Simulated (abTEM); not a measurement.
# BaSi₂ along [210]: contrast against defocus

BaSi₂, hexagonal, space group P6/mmm (No. 191); a = 4.192 Å and c = 5.070 Å. Simulated picture (abTEM, multislice) for a parallel beam of 200 keV electrons through 22 Å of crystal, with a spherical aberration of 10 µm and a 35 mrad aperture. Underfocus counts as positive. On the right, the intensity at the marked columns in five pictures at separate settings of the focus.

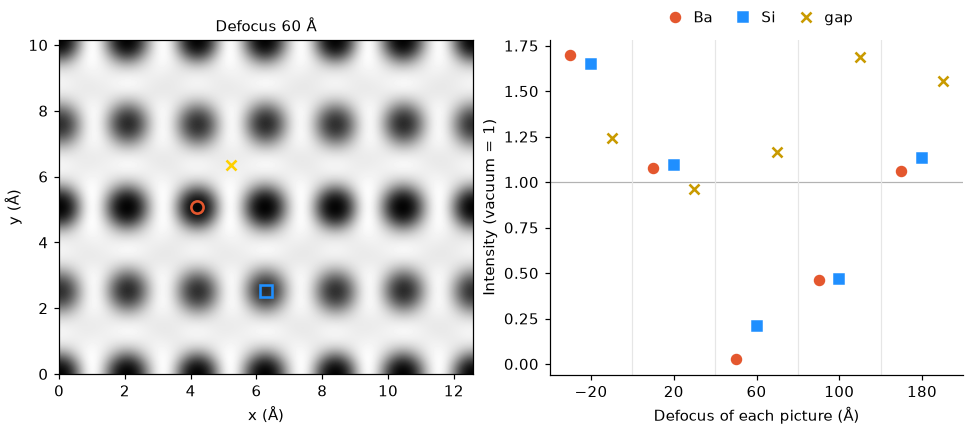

The Ba column is dark at a defocus of 60 Å (0.03 of the vacuum level) and bright at −20 Å (1.70). So a spot's brightness alone doesn't tell whether an atom sits there. In the picture shown, the darkest of these places is the Ba column (0.03) and the brightest the gap (1.17). The structure is taken as given: this run doesn't tell whether it is the form that the compound takes at room conditions.

The run (abTEM, HRTEM image, BaSi2) took 4.9 s on 1 thread of Arm Neoverse V1, shared host.
